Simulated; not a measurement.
A series of calculations on C$_{2}$H$_{5}$Al and related structures

## 1. Relaxation

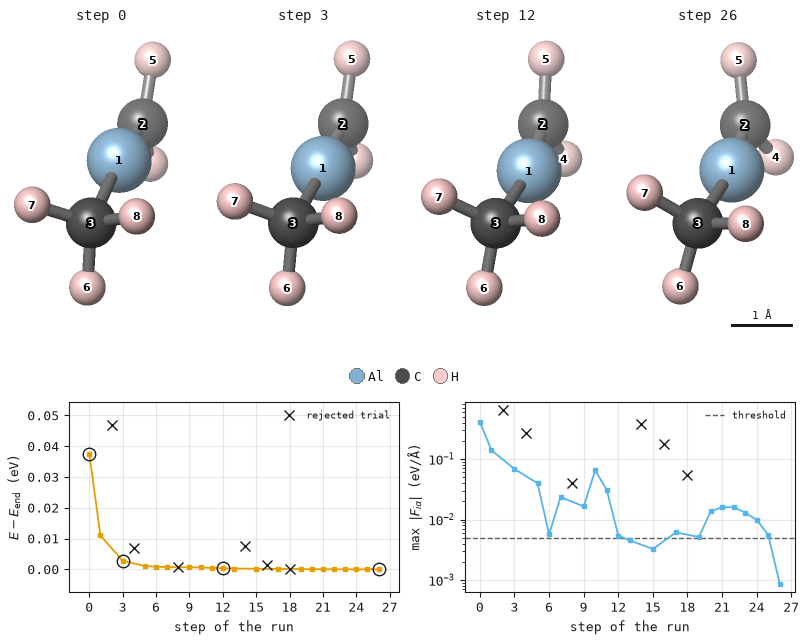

Frames of a relaxation of C₂H₅Al, marked on the history of the run. The picture is a ball-and-stick view, seen from a free direction.

It is one of the separated products of a reaction.

All numbers below come from an electronic-structure code, RKS PBE0-D4/def2-TZVP.

Input
```yaml
crystal:
  periodic: [false, false, false]
  atoms:
    - {symbol: Al, position_ang: [-0.553805, -0.371471, -0.677682]}
    - {symbol: C, position_ang: [-0.969969, -2.070102, -0.316580]}
    - {symbol: C, position_ang: [-0.290062, 1.395158, -1.445107]}
    - {symbol: H, position_ang: [-1.585645, -2.681579, -0.969534]}
    - {symbol: H, position_ang: [-0.655957, -2.570187, 0.594813]}
    - {symbol: H, position_ang: [-0.807759, 1.455673, -2.406821]}
    - {symbol: H, position_ang: [0.767189, 1.604233, -1.623521]}
    - {symbol: H, position_ang: [-0.691919, 2.181061, -0.801673]}
basis:
  gaussian: {orbitals: def2-TZVP}
hamiltonian: {xc: pbe0, dispersion: d4}
relax: {f_tol: 0.005, max_steps: 200}
```

Launched with:
```bash
dft run in.yaml --threads 4 --pin off --events-out ev --progress --plain --max-ram 9574MiB
```

### What happens along the run?

The atom that moves furthest after the best rigid fit is H4 (0.34 Å). By element the largest moves are H 0.34 Å, Al 0.20 Å, C 0.07 Å. Among the angles between lasting bonds that change: C2–Al1–C3 167.4° → 169.7°. After 20 accepted moves (26 points after the start) the energy has fallen by 0.038 eV. The largest force component goes from 0.41 to 0.00086 eV/Å. The line search rejected the trial steps at points 2, 4, 8, 14, 16, 18 of the run, counted from 0. The forces were under the threshold at step 13 (counted from 0), but the run went on from there. The run took 23 s on 4 threads of Arm Neoverse V2, with other jobs on the host. From step 0 to 3: Al1 moves most (0.15 Å), energy −0.035 eV. From step 3 to 12: H5 moves most (0.13 Å), energy −0.002 eV. From step 12 to 26: H atoms move most (0.17 Å), energy 0.000 eV.

```csv
step,"E − E(0), eV","largest force component, eV/Å",note
0,0.0000,0.4138,
1,-0.0266,0.1401,
2,0.0094,0.6380,rejected
3,-0.0348,0.0686,
4,-0.0306,0.2719,rejected
5,-0.0365,0.0397,
6,-0.0367,0.0057,
7,-0.0368,0.0235,
8,-0.0368,0.0406,rejected
9,-0.0369,0.0165,
10,-0.0370,0.0652,
11,-0.0371,0.0308,
12,-0.0372,0.0054,
13,-0.0373,0.0045,
14,-0.0301,0.3771,rejected
15,-0.0374,0.0033,
16,-0.0363,0.1796,rejected
17,-0.0374,0.0061,
18,-0.0374,0.0553,rejected
19,-0.0375,0.0051,
20,-0.0375,0.0136,
21,-0.0375,0.0160,
22,-0.0376,0.0160,
23,-0.0376,0.0130,
24,-0.0376,0.0099,
25,-0.0376,0.0056,
26,-0.0376,0.0009,
```

## 2. Relaxation

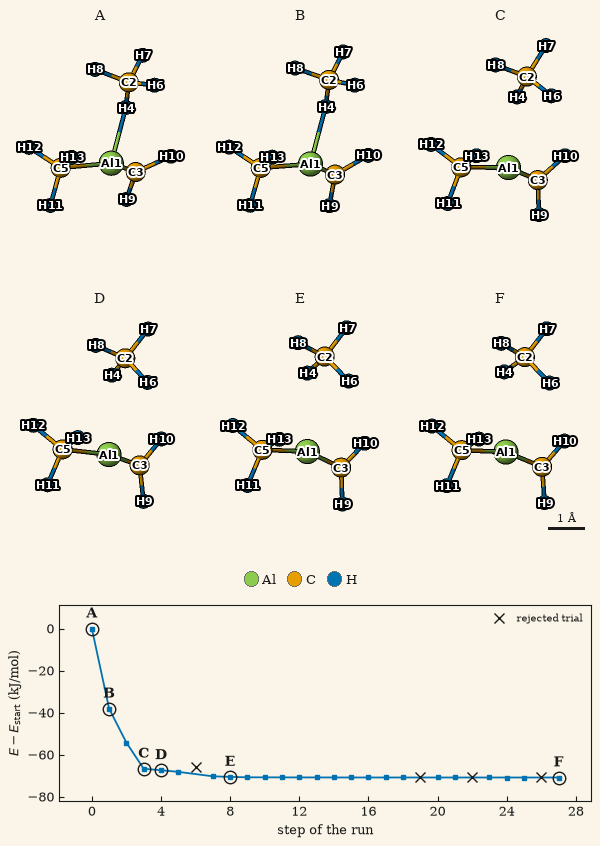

Frames of a relaxation of C₃H₉Al (started from a transition state, displaced along its imaginary mode), marked on the history of the run. A ball-and-stick model, seen from a free direction.

The calculation used an electronic-structure code, RKS PBE0-D4/def2-TZVP.

Input file:
```yaml
crystal:
  periodic: [false, false, false]
  atoms:
    - {symbol: Al, position_ang: [-0.621985, -0.139748, -0.434095]}
    - {symbol: C, position_ang: [0.762560, 0.052767, 1.432732]}
    - {symbol: C, position_ang: [-0.625049, -1.936109, -0.223306]}
    - {symbol: H, position_ang: [0.566000, -0.751497, 0.840208]}
    - {symbol: C, position_ang: [-0.329411, 1.488178, -1.467631]}
    - {symbol: H, position_ang: [-0.027879, 0.600664, 1.983471]}
    - {symbol: H, position_ang: [1.310900, -0.527247, 2.172107]}
    - {symbol: H, position_ang: [1.446920, 0.801102, 1.003341]}
    - {symbol: H, position_ang: [-0.769504, -2.680359, -0.985212]}
    - {symbol: H, position_ang: [-0.834988, -2.316755, 0.789059]}
    - {symbol: H, position_ang: [-0.927520, 1.387763, -2.382580]}
    - {symbol: H, position_ang: [0.712875, 1.625332, -1.765625]}
    - {symbol: H, position_ang: [-0.662820, 2.396108, -0.962267]}
basis:
  gaussian: {orbitals: def2-TZVP}
hamiltonian: {xc: pbe0, dispersion: d4}
relax: {f_tol: 0.005, max_steps: 200}
```

Command:
```bash
dft run in.yaml --threads 4 --pin off --events-out ev --progress --plain --max-ram 9574MiB
```

### Describe the path.

After 23 accepted moves (27 points after the start) the energy has fallen by 70.8 kJ/mol. Largest force component: 4.1 eV/Å at the start, 0.0021 eV/Å at the end. The line search rejected the trial steps at points 6, 19, 22, 26 of the run, counted from 0. The forces were under the threshold at step 20 (counted from 0), but the run went on from there. The atom that moves furthest after the best rigid fit is H9 (0.81 Å). By element the largest moves are H 0.81 Å, C 0.38 Å, Al 0.34 Å. Among the contacts that change: Al1–H4 1.846 → 2.342 Å, Al1–C2 2.332 → 2.728 Å, C2–H4 1.018 → 1.099 Å, Al1–C3 1.809 → 1.786 Å. Bond angles that change, for instance: C3–Al1–C5 153.0° → 167.4°, H4–C2–H7 94.1° → 106.3°, H4–C2–H6 122.8° → 112.7°. From step 0 to 1: H9 moves most (0.19 Å), energy −38.1 kJ/mol. From step 1 to 3: H atoms move most (0.38 Å), energy −28.6 kJ/mol. From step 3 to 4: H atoms move most (0.20 Å), energy −0.70 kJ/mol. From step 4 to 8: H4 moves most (0.16 Å), energy −3.17 kJ/mol. From step 8 to 27: H6 moves most (0.13 Å), energy −0.28 kJ/mol.

```csv
step,"E − E(0), kJ/mol","largest force component, eV/Å",note
0,0.00,4.0744,
1,-38.10,1.1818,
2,-54.26,0.6142,
3,-66.68,0.2513,
4,-67.38,1.0191,
5,-68.15,0.3004,
6,-66.01,0.3476,rejected
7,-70.27,0.1757,
8,-70.55,0.1024,
9,-70.75,0.0405,
10,-70.76,0.0692,
11,-70.77,0.0365,
12,-70.80,0.0199,
13,-70.80,0.0972,
14,-70.81,0.0574,
15,-70.82,0.0064,
16,-70.83,0.0077,
17,-70.83,0.0078,
18,-70.83,0.0079,
19,-70.82,0.0215,rejected
20,-70.83,0.0023,
21,-70.83,0.0042,
22,-70.83,0.0183,rejected
23,-70.83,0.0063,
24,-70.83,0.0072,
25,-70.83,0.0084,
26,-70.83,0.0207,rejected
27,-70.83,0.0021,
```

## 3. Reaction

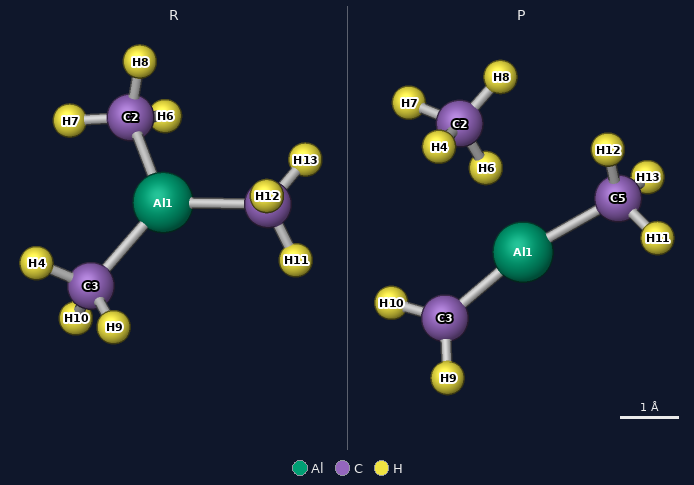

Reactant (R) and product (P) of one elementary step of C$_{3}$H$_{9}$Al. The picture is a ball-and-stick view, seen at a tilt.

Stationary points at PBE0-D4/def2-TZVP, single-point energies with CCSD(T)/CBS, wB97M-V, PBE0-D4, B2PLYP, B97M-V, PBE-D4 (def2-TZVPP where no basis is named). The energies are electronic, without zero-point or thermal terms, and both ends are the minima reached downhill from the saddle, with any fragments still in contact. CCSD(T)/CBS stands for a frozen-core estimate: MP2 correlation extrapolated from def2-TZVPP and def2-QZVPP, CCSD(T) minus MP2 from the smaller set.

R:
```xyz
13

Al    0.0014   -0.0013   -0.0007
C     0.7331    0.6019    1.7127
C    -0.3558   -1.9034   -0.2992
H     0.5267   -2.5134   -0.0768
C    -0.3763    1.3002   -1.4142
H     0.0287    1.2711    2.2204
H     0.9637   -0.2162    2.3997
H     1.6496    1.1847    1.5669
H    -0.6726   -2.1315   -1.3201
H    -1.1443   -2.2568    0.3759
H    -1.3863    1.1710   -1.8175
H     0.3069    1.1557   -2.2597
H    -0.2747    2.3381   -1.0873
```

P:
```xyz
13

Al   -0.5600   -0.3715   -0.6726
C     0.9672    0.2236    1.5084
C    -0.9785   -2.0680   -0.3042
H     1.3101   -0.4757    0.7336
C    -0.2967    1.3925   -1.4464
H    -0.1266    0.2757    1.5770
H     1.3187   -0.1757    2.4590
H     1.3790    1.2141    1.3295
H    -1.6008   -2.6792   -0.9510
H    -0.6591   -2.5667    0.6061
H    -0.8215    1.4521   -2.4043
H     0.7598    1.5979   -1.6332
H    -0.6914    2.1811   -0.8019
```

**Predict the saddle point between them and the barrier.**

Counted by bonded pieces, R holds C₃H₉Al and P holds CH₄ + C₂H₅Al. From R over the saddle to P, a bond forms: C2–H4 (3.60 → 1.36 → 1.10 Å). Bonds break: Al1–C2 (1.96 → 2.19 → 2.73 Å), C3–H4 (1.10 → 1.65 → 2.97 Å). The saddle has one imaginary mode, 1340i cm⁻¹. With CCSD(T)/CBS the barrier is 332.3 kJ/mol from R and 84.3 kJ/mol from P, and P lies 248.0 kJ/mol above R.

```tsv
level	barrier from R (kJ/mol)	barrier from P (kJ/mol)	P less R (kJ/mol)
CCSD(T)/CBS	332.3	84.3	248.0
wB97M-V	335.7	83.5	252.1
PBE0-D4	320.6	69.2	251.4
B2PLYP	332.2	83.8	248.4
B97M-V	327.2	77.2	249.9
PBE-D4	294.8	61.2	233.6
```

Against CCSD(T)/CBS, B2PLYP comes closest on the barrier from R (−0.2 kJ/mol) and PBE-D4 misses most (−37.5 kJ/mol).

Saddle geometry:

```xyz
13

Al   -0.5597   -0.0821   -0.3427
C     0.7237    0.1141    1.4246
C    -0.5840   -1.9074   -0.1694
H     0.5072   -0.9933    0.6726
C    -0.3398    1.4862   -1.4768
H    -0.0100    0.6500    2.0353
H     1.2696   -0.5327    2.1172
H     1.4459    0.8248    1.0148
H    -0.7007   -2.6515   -0.9567
H    -0.8685   -2.3177    0.8028
H    -0.9289    1.3905   -2.3928
H     0.7077    1.6210   -1.7619
H    -0.6623    2.3982   -0.9671
```

The saddle point in the same view, with dashed sticks for the bonds that form or break:

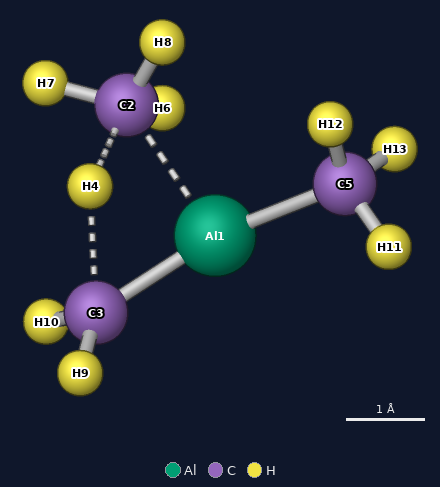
